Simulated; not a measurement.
**Hf2Sb3: one candidate of a structure search**

Where does this trial cell of Hf2Sb3 go when cell and atoms are let free?

Method: DFT PBE, scalar-relativistic, plane waves, PAW.

2 further runs of the same task are left out: 1 that didn't finish, 1 set aside as unsound or not needed.

## 1. The starting structure

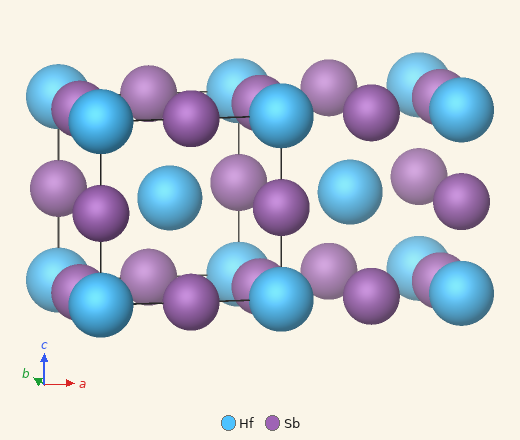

The starting structure, seen slightly off an axis (hafnium blue, antimony purple). 2×1×1 cells are drawn. Atoms on the faces are drawn again on the opposite ones.

Coordinates:

```cif
data_structure
_symmetry_space_group_name_H-M 'Pm-3m'
_symmetry_Int_Tables_number 221
_cell_length_a 4.9901
_cell_length_b 4.9901
_cell_length_c 4.9901
_cell_angle_alpha 90.000
_cell_angle_beta 90.000
_cell_angle_gamma 90.000
_cell_volume 124.26
loop_
_atom_site_label
_atom_site_type_symbol
_atom_site_symmetry_multiplicity
_atom_site_Wyckoff_symbol
_atom_site_fract_x
_atom_site_fract_y
_atom_site_fract_z
_atom_site_occupancy
Hf1 Hf 1 b 0.50000 0.50000 0.50000 1
Hf2 Hf 1 a 0.00000 0.00000 0.00000 1
Sb1 Sb 3 d 0.50000 0.00000 0.00000 1
```

Recipe of the guess: random cell by space group and Wyckoff sites (Pm-3m, No. 221). Its size is a rough estimate.

## 2. Probe: one point on a coarse mesh

input.yaml reads:

```yaml
crystal:
  lattice:
    - [4.99009498, 0.0, 0.0]
    - [0.0, 4.99009498, 0.0]
    - [0.0, 0.0, 4.99009498]
  atoms:
    - { symbol: Hf, position: [0.5, 0.5, 0.5] }
    - { symbol: Hf, position: [0.0, 0.0, 0.0] }
    - { symbol: Sb, position: [0.5, 0.0, 0.0] }
    - { symbol: Sb, position: [0.0, 0.5, 0.0] }
    - { symbol: Sb, position: [0.0, 0.0, 0.5] }
basis:
  ecutwfc: 420
kpoints:
  mp_grid: { grid: [4, 4, 4] }
hamiltonian:
  xc: pbe
scf:
  occupations: { method: gaussian, width: 0.1 }
  lower_state_search: "off"
output:
  forces: true
  stress: true
  eigenvalues: true
```

Command:

```console
$ dft run input.yaml --threads 1 --pin off --max-ram 2048MiB --backend cpu --events-out ev --progress --plain --runs-dir out
```

The log of the run, cut to the lines that bear on the results:

```text
[...]
SCF converged after 10 iterations
Free energy (F): -50890.606057 eV
[...]
E sigma→0 (E₀):  -50890.587612 eV
Entropy (-TS):   -0.036890 eV (-7.378 meV/atom)
Fermi energy:    14.853922 eV
[...]
--- Forces (eV/Å), atoms counted from 1 ---
  atom   1  Hf    -0.00000000    -0.00000000    -0.00000000
  atom   2  Hf    -0.00000000     0.00000000     0.00000000
  atom   3  Sb    -0.00000000    -0.00000000    -0.00000000
  atom   4  Sb     0.00000000     0.00000000    -0.00000000
  atom   5  Sb     0.00000000     0.00000000     0.00000000
[...]
--- Stress (GPa, compression-positive) ---
       22.279844       0.000000       0.000000
        0.000000      22.279844       0.000000
        0.000000       0.000000      22.279844
  P = ⅓ Tr σ = 22.2798 GPa (222.798 kbar)
--- Band table (eV; the first three rows and the last of 10) ---
[...]
```

Run time: 6.1 s. Hardware: 1 thread of Arm Neoverse V1, shared host; peak memory 0.4 GiB.

Read-out: pressure 22.3 GPa, largest force 0.00 eV/Å, gap on this mesh none (metal). A guess like this is first relaxed loosely on the coarse mesh.

[end of part 1 of 3]
